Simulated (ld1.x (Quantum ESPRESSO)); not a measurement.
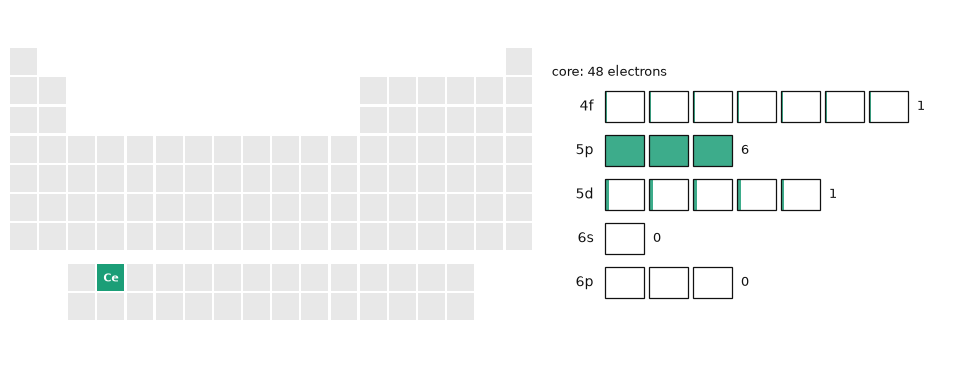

Left, the place of cerium in the periodic table; right, the valence shells of the reference configuration: a box for each of the 2l + 1 orbitals, shaded by the share of the shell that is filled, with the electron count at the right.

## Pseudopotential generation: Ce (part 1 of 2)

Cerium (Ce, Z = 58), core [Kr] 4d10 5s2, reference valence 4f1 5p6 5d1 6s0 6p0 (an ion of charge +2), valence charge 10. Computed at this level: PAW potential, PBEsol, fully relativistic, made with ld1.x (Quantum ESPRESSO) 7.5.

**The input**
```
 &input
   title='Ce', zed=58., rel=2, dft='PBESOL', iswitch=3,
   config='[Xe] 4f1 5d1 6s0 6p0', rel_dist='average',
   nld=7, rlderiv=3.40, eminld=-5.0, emaxld=5.0, deld=0.02
 /
 &inputp
   pseudotype=3, lpaw=.true., tm=.true., lloc=-1, rcloc=1.95,
   nlcc=.true., new_core_ps=.true., rcore=1.45,
   which_augfun='PSQ', rmatch_augfun_nc=.true.,
   file_pseudopw='Ce.UPF', file_wfcaegen='ae.wfc', file_wfcncgen='nc.wfc', file_beta='beta', file_chi='chi', file_wfcusgen='us.wfc'
 /
8
6S  1  0   0.00   0.00  2.35  2.95  0.0
6S  1  0   0.00   0.90  2.35  2.95  0.0
5P  2  1   6.00   0.00  2.25  3.15  0.0
6P  3  1   0.00   0.00  2.25  3.15  0.0
5D  3  2   1.00   0.00  2.15  2.30  0.0
5D  3  2   0.00  -0.75  2.15  2.30  0.0
4F  4  3   1.00   0.00  1.80  1.90  0.0
4F  4  3   0.00  -0.90  1.80  1.90  0.0
 &test
   configts(1)='4f1 5p6 5d1 6s0 6p0'
 /
```

**Input of the test run**
```
 &input
   title='Ce', zed=58., rel=2, dft='PBESOL', iswitch=2,
   config='[Xe] 4f1 5d1 6s0 6p0', rel_dist='average'
 /
 &test
   file_pseudo='Ce.UPF', nconf=8,
   configts(1)='4f1 5p6 5d1 6s0 6p0',
   configts(2)='4f1 5p6 5d1 6s2 6p0',
   configts(3)='4f1 5p6 5d1 6s1 6p0',
   configts(4)='4f1 5p6 5d0 6s0 6p0',
   configts(5)='4f0 5p6 5d0 6s0 6p0',
   configts(6)='4f1 5p6 5d1 6s1 6p1',
   configts(7)='4f1 5p6 5d0 6s2 6p1',
   configts(8)='4f2 5p6 5d1 6s0 6p0'
 /
```

Hardware: 1 CPU thread, shared host.

Run as:
```bash
ld1.x < Ce.in > Ce.out
```

**Output**
```
     Program LD1 v.7.5
     --------------------------- All-electron run ----------------------------

     Ce
     dirac relativistic calculation

     atomic number is 58.00
     dft =PBESOL   lsd =0 sic =0 latt =0  beta=0.20 tr2=1.0E-14
     Exchange-correlation= PBESOL
                           (   1   4  10   8   0   0   0)
     mesh =1255 r(mesh) = 100.94310 a.u. xmin = -7.00 dx = 0.01250
     1 Ry =  13.60569312 eV, c = 137.03599908

     n l j   nl                  e(Ry)          e(Ha)          e(eV)
     Spin orbit split results
     1 0 0.5 1S 1( 2.00)     -2956.8972     -1478.4486    -40230.6361
     2 0 0.5 2S 1( 2.00)      -474.0614      -237.0307     -6449.9333
     2 1 0.5 2P 1( 2.00)      -447.6729      -223.8364     -6090.8997
     2 1 1.5 2P 1( 4.00)      -414.8707      -207.4354     -5644.6036
     3 0 0.5 3S 1( 2.00)      -102.8092       -51.4046     -1398.7904
     3 1 0.5 3P 1( 2.00)       -91.6340       -45.8170     -1246.7440
     3 1 1.5 3P 1( 4.00)       -85.1891       -42.5945     -1159.0562
     4 0 0.5 4S 1( 2.00)       -21.5429       -10.7714      -293.1057
     4 1 0.5 4P 1( 2.00)       -17.3935        -8.6967      -236.6503
     4 1 1.5 4P 1( 4.00)       -16.0055        -8.0028      -217.7665
     3 2 1.5 3D 1( 4.00)       -65.6389       -32.8194      -893.0624
     3 2 2.5 3D 1( 6.00)       -64.2544       -32.1272      -874.2254
     5 0 0.5 5S 1( 2.00)        -3.9207        -1.9604       -53.3444
     5 1 0.5 5P 1( 2.00)        -2.7836        -1.3918       -37.8730
     5 1 1.5 5P 1( 4.00)        -2.5781        -1.2890       -35.0763
     4 2 1.5 4D 1( 4.00)        -9.1926        -4.5963      -125.0717
     4 2 2.5 4D 1( 6.00)        -8.9495        -4.4747      -121.7639
     4 3 2.5 4F 1( 0.43)        -1.3524        -0.6762       -18.4006
     4 3 3.5 4F 1( 0.57)        -1.3277        -0.6639       -18.0648
     5 2 1.5 5D 1( 0.40)        -1.1001        -0.5501       -14.9683
     5 2 2.5 5D 1( 0.60)        -1.0807        -0.5403       -14.7032
     6 0 0.5 6S 1( 0.00)        -1.0010        -0.5005       -13.6195
     6 1 0.5 6P 1( 0.00)        -0.7498        -0.3749       -10.2015
     6 1 1.5 6P 1( 0.00)        -0.7194        -0.3597        -9.7875
     Averaged results
     1 0     1S 1( 2.00)     -2956.8972     -1478.4486    -40230.6361
     2 0     2S 1( 2.00)      -474.0614      -237.0307     -6449.9333
     2 1     2P 1( 6.00)      -425.8048      -212.9024     -5793.3690
     3 0     3S 1( 2.00)      -102.8092       -51.4046     -1398.7904
     3 1     3P 1( 6.00)       -87.3374       -43.6687     -1188.2855
     4 0     4S 1( 2.00)       -21.5429       -10.7714      -293.1057
     4 1     4P 1( 6.00)       -16.4682        -8.2341      -224.0611
     3 2     3D 1(10.00)       -64.8082       -32.4041      -881.7602
     5 0     5S 1( 2.00)        -3.9207        -1.9604       -53.3444
     5 1     5P 1( 6.00)        -2.6466        -1.3233       -36.0085
     4 2     4D 1(10.00)        -9.0467        -4.5234      -123.0870
     4 3     4F 1( 1.00)        -1.3383        -0.6692       -18.2087
     5 2     5D 1( 1.00)        -1.0885        -0.5442       -14.8092
     6 0     6S 1( 0.00)        -1.0010        -0.5005       -13.6195
     6 1     6P 1( 0.00)        -0.7295        -0.3648        -9.9255

     final scf error:  2.2E-15 reached in  26 iterations

     Etot =  -17722.386036 Ry,   -8861.193018 Ha, -241125.345807 eV

     Ekin =   19013.783910 Ry,    9506.891955 Ha,  258695.708980 eV
     Encl =  -43123.077375 Ry,  -21561.538688 Ha, -586719.357288 eV
     Eh   =    6799.623211 Ry,    3399.811606 Ha,   92513.586764 eV
     Exc  =    -412.715781 Ry,    -206.357891 Ha,   -5615.284263 eV

     normalization and overlap integrals

     s(1S/1S) =  1.000000  <r> =   0.0246  <r2> =    0.0008  r(max) =   0.0158
     s(2S/2S) =  1.000000  <r> =   0.1048  <r2> =    0.0130  r(max) =   0.0887
     s(2P/2P) =  1.000000  <r> =   0.0880  <r2> =    0.0095  r(max) =   0.0682
     s(2P/2P) =  1.000000  <r> =   0.0942  <r2> =    0.0108  r(max) =   0.0735
     s(3S/3S) =  1.000000  <r> =   0.2784  <r2> =    0.0887  r(max) =   0.2534
     s(3P/3P) =  1.000000  <r> =   0.2682  <r2> =    0.0836  r(max) =   0.2410
     s(3P/3P) =  1.000000  <r> =   0.2804  <r2> =    0.0911  r(max) =   0.2534
     s(4S/4S) =  1.000000  <r> =   0.6374  <r2> =    0.4586  r(max) =   0.5928
     s(4P/4P) =  1.000000  <r> =   0.6562  <r2> =    0.4899  r(max) =   0.6002
     s(4P/4P) =  1.000000  <r> =   0.6836  <r2> =    0.5313  r(max) =   0.6310
     s(3D/3D) =  1.000000  <r> =   0.2514  <r2> =    0.0746  r(max) =   0.2023
     s(3D/3D) =  1.000000  <r> =   0.2552  <r2> =    0.0768  r(max) =   0.2074
     s(5S/5S) =  1.000000  <r> =   1.5146  <r2> =    2.5751  r(max) =   1.3697
     s(5P/5P) =  1.000000  <r> =   1.6923  <r2> =    3.2357  r(max) =   1.4949
     s(5P/5P) =  1.000000  <r> =   1.7701  <r2> =    3.5394  r(max) =   1.5715
     s(4D/4D) =  1.000000  <r> =   0.7389  <r2> =    0.6334  r(max) =   0.6470
     s(4D/4D) =  1.000000  <r> =   0.7487  <r2> =    0.6500  r(max) =   0.6551
     s(4F/4F) =  1.000000  <r> =   1.0803  <r2> =    1.5222  r(max) =   0.7061
     s(4F/4F) =  1.000000  <r> =   1.0911  <r2> =    1.5545  r(max) =   0.7150
     s(5D/5D) =  1.000000  <r> =   2.5083  <r2> =    7.2693  r(max) =   2.0690
     s(5D/5D) =  1.000000  <r> =   2.5448  <r2> =    7.4811  r(max) =   2.0950
     s(6S/6S) =  1.000000  <r> =   3.6859  <r2> =   15.1658  r(max) =   3.3688
     s(6P/6P) =  1.000000  <r> =   4.3437  <r2> =   21.0747  r(max) =   3.9632
     s(6P/6P) =  1.000000  <r> =   4.5023  <r2> =   22.6228  r(max) =   4.1147

     ------------------------ End of All-electron run ------------------------

     --------------------- Generating PAW atomic setup --------------------

      Generating local potential from pseudized AE potential:
      Matching radius rcloc =   1.9500

      Local pseudo, rcloc= 1.944 Estimated cut-off energy=     6.30 Ry

      Computing core charge for nlcc:

       r > 1.46 : true rho core
      Core charge pseudized with two Bessel functions
      Integrated core pseudo-charge :   9.21

     Fully relativistic calculation: |psi|^2

     Wfc 6S LC norm =  0.99995855 SC norm =  0.00003932 missing  0.00000213
     Speed at rcutus      0.542 a.u.,  v/c =  0.003953,  (v/c)^2 =  0.00001563

     Wfc 5P LC norm =  0.99983020 SC norm =  0.00016976 missing  0.00000004
     Speed at rcutus      0.233 a.u.,  v/c =  0.001703,  (v/c)^2 = -0.00000290

     Wfc 5P LC norm =  0.99984391 SC norm =  0.00015593 missing  0.00000016
     Speed at rcutus      0.242 a.u.,  v/c =  0.001767,  (v/c)^2 = -0.00000312

     Wfc 6P LC norm =  0.99996951 SC norm =  0.00003017 missing  0.00000032
     Speed at rcutus      0.467 a.u.,  v/c =  0.003405,  (v/c)^2 =  0.00001159

     Wfc 6P LC norm =  0.99997132 SC norm =  0.00002521 missing  0.00000347
     Speed at rcutus      0.434 a.u.,  v/c =  0.003166,  (v/c)^2 =  0.00001002

     Wfc 5D LC norm =  0.99992189 SC norm =  0.00007805 missing  0.00000007
     Speed at rcutus      0.880 a.u.,  v/c =  0.006423,  (v/c)^2 =  0.00004125

     Wfc 5D LC norm =  0.99992404 SC norm =  0.00007387 missing  0.00000209
     Speed at rcutus      0.884 a.u.,  v/c =  0.006448,  (v/c)^2 =  0.00004158

     Wfc 4F LC norm =  0.99965462 SC norm =  0.00034538 missing  0.00000000
     Speed at rcutus      0.670 a.u.,  v/c =  0.004889,  (v/c)^2 =  0.00002390

     Wfc 4F LC norm =  0.99965957 SC norm =  0.00034032 missing  0.00000011
     Speed at rcutus      0.681 a.u.,  v/c =  0.004970,  (v/c)^2 =  0.00002470
      Wfc-us  6S rcutus= 2.973  Estimated cut-off energy=    13.60 Ry
      Wfc-us  6S rcutus= 2.973  Estimated cut-off energy=     7.30 Ry
      Wfc-us  5P rcutus= 3.125  Estimated cut-off energy=     9.08 Ry
      Wfc-us  5P rcutus= 3.125  Estimated cut-off energy=     9.00 Ry
      Wfc-us  6P rcutus= 3.125  Estimated cut-off energy=    17.13 Ry
      Wfc-us  6P rcutus= 3.125  Estimated cut-off energy=    16.97 Ry
      Wfc-us  5D rcutus= 2.315  Estimated cut-off energy=    21.01 Ry
      Wfc-us  5D rcutus= 2.315  Estimated cut-off energy=    20.97 Ry
      Wfc-us  5D rcutus= 2.315  Estimated cut-off energy=    21.78 Ry
      Wfc-us  5D rcutus= 2.315  Estimated cut-off energy=    21.67 Ry
      Wfc-us  4F rcutus= 1.896  Estimated cut-off energy=    44.53 Ry
      Wfc-us  4F rcutus= 1.896  Estimated cut-off energy=    44.49 Ry
      Wfc-us  4F rcutus= 1.896  Estimated cut-off energy=    59.31 Ry
      Wfc-us  4F rcutus= 1.896  Estimated cut-off energy=    57.31 Ry

     Required augmentation: PSQ   radius:    3.150000

     Q pseudized with Bessel functions
     Expected ecutrho=     195.6759 due to l1=  3   l2=  3

     Estimated PAW energy = -451.022272 Ryd

     The PAW screened D coefficients
     6.32085     0.26601     0.00000     0.00000     0.00000     0.00000
     0.00000     0.00000     0.00000     0.00000     0.00000     0.00000
     0.00000     0.00000
     0.26601     0.47949     0.00000     0.00000     0.00000     0.00000
     0.00000     0.00000     0.00000     0.00000     0.00000     0.00000
     0.00000     0.00000
     0.00000     0.00000    -0.59091     0.00000     2.13984     0.00000
     0.00000     0.00000     0.00000     0.00000     0.00000     0.00000
     0.00000     0.00000
     0.00000     0.00000     0.00000    -0.09829     0.00000     2.06031
     0.00000     0.00000     0.00000     0.00000     0.00000     0.00000
     0.00000     0.00000
     0.00000     0.00000     2.13984     0.00000     3.04122     0.00000
     0.00000     0.00000     0.00000     0.00000     0.00000     0.00000
     0.00000     0.00000
     0.00000     0.00000     0.00000     2.06031     0.00000     2.57257
     0.00000     0.00000     0.00000     0.00000     0.00000     0.00000
     0.00000     0.00000
     0.00000     0.00000     0.00000     0.00000     0.00000     0.00000
     0.42930     0.00000     0.32457     0.00000     0.00000     0.00000
     0.00000     0.00000
     0.00000     0.00000     0.00000     0.00000     0.00000     0.00000
     0.00000     0.43145     0.00000     0.33066     0.00000     0.00000
     0.00000     0.00000
     0.00000     0.00000     0.00000     0.00000     0.00000     0.00000
     0.32457     0.00000     0.24621     0.00000     0.00000     0.00000
     0.00000     0.00000
     0.00000     0.00000     0.00000     0.00000     0.00000     0.00000
     0.00000     0.33066     0.00000     0.25411     0.00000     0.00000
     0.00000     0.00000
     0.00000     0.00000     0.00000     0.00000     0.00000     0.00000
     0.00000     0.00000     0.00000     0.00000    -1.92501     0.00000
    -1.00359     0.00000
     0.00000     0.00000     0.00000     0.00000     0.00000     0.00000
     0.00000     0.00000     0.00000     0.00000     0.00000    -1.90196
     0.00000    -0.98730
     0.00000     0.00000     0.00000     0.00000     0.00000     0.00000
     0.00000     0.00000     0.00000     0.00000    -1.00359     0.00000
    -0.53903     0.00000
     0.00000     0.00000     0.00000     0.00000     0.00000     0.00000
     0.00000     0.00000     0.00000     0.00000     0.00000    -0.98730
     0.00000    -0.51999

     The PAW descreened D coefficients (US)
    -1.58908     0.62460     0.00000     0.00000     0.00000     0.00000
     0.00000     0.00000     0.00000     0.00000     0.00000     0.00000
     0.00000     0.00000
     0.62460     1.35691     0.00000     0.00000     0.00000     0.00000
     0.00000     0.00000     0.00000     0.00000     0.00000     0.00000
     0.00000     0.00000
     0.00000     0.00000     1.97624     0.00000     0.05752     0.00000
     0.00000     0.00000     0.00000     0.00000     0.00000     0.00000
     0.00000     0.00000
     0.00000     0.00000     0.00000     1.57688     0.00000    -0.01735
     0.00000     0.00000     0.00000     0.00000     0.00000     0.00000
     0.00000     0.00000
     0.00000     0.00000     0.05752     0.00000    -6.07370     0.00000
     0.00000     0.00000     0.00000     0.00000     0.00000     0.00000
     0.00000     0.00000
     0.00000     0.00000     0.00000    -0.01735     0.00000    -5.55946
     0.00000     0.00000     0.00000     0.00000     0.00000     0.00000
     0.00000     0.00000
     0.00000     0.00000     0.00000     0.00000     0.00000     0.00000
     0.44445     0.00000     0.31165     0.00000     0.00000     0.00000
     0.00000     0.00000
     0.00000     0.00000     0.00000     0.00000     0.00000     0.00000
     0.00000     0.44912     0.00000     0.32134     0.00000     0.00000
     0.00000     0.00000
     0.00000     0.00000     0.00000     0.00000     0.00000     0.00000
     0.31165     0.00000     0.22083     0.00000     0.00000     0.00000
     0.00000     0.00000
     0.00000     0.00000     0.00000     0.00000     0.00000     0.00000
     0.00000     0.32134     0.00000     0.23170     0.00000     0.00000
     0.00000     0.00000
     0.00000     0.00000     0.00000     0.00000     0.00000     0.00000
     0.00000     0.00000     0.00000     0.00000     6.46835     0.00000
     3.67742     0.00000
     0.00000     0.00000     0.00000     0.00000     0.00000     0.00000
     0.00000     0.00000     0.00000     0.00000     0.00000     6.40886
     0.00000     3.58667
     0.00000     0.00000     0.00000     0.00000     0.00000     0.00000
     0.00000     0.00000     0.00000     0.00000     3.67742     0.00000
     2.60926     0.00000
     0.00000     0.00000     0.00000     0.00000     0.00000     0.00000
     0.00000     0.00000     0.00000     0.00000     0.00000     3.58667
     0.00000     2.09664

     ------------------- End of pseudopotential generation -------------------
```

(Continued in part 2.) Outcome of the run: generated; ld1.x warns of wrong node counts.

Time and hardware: the calculation behind this took 3.4 s (wall time) on one thread (processor not recorded).
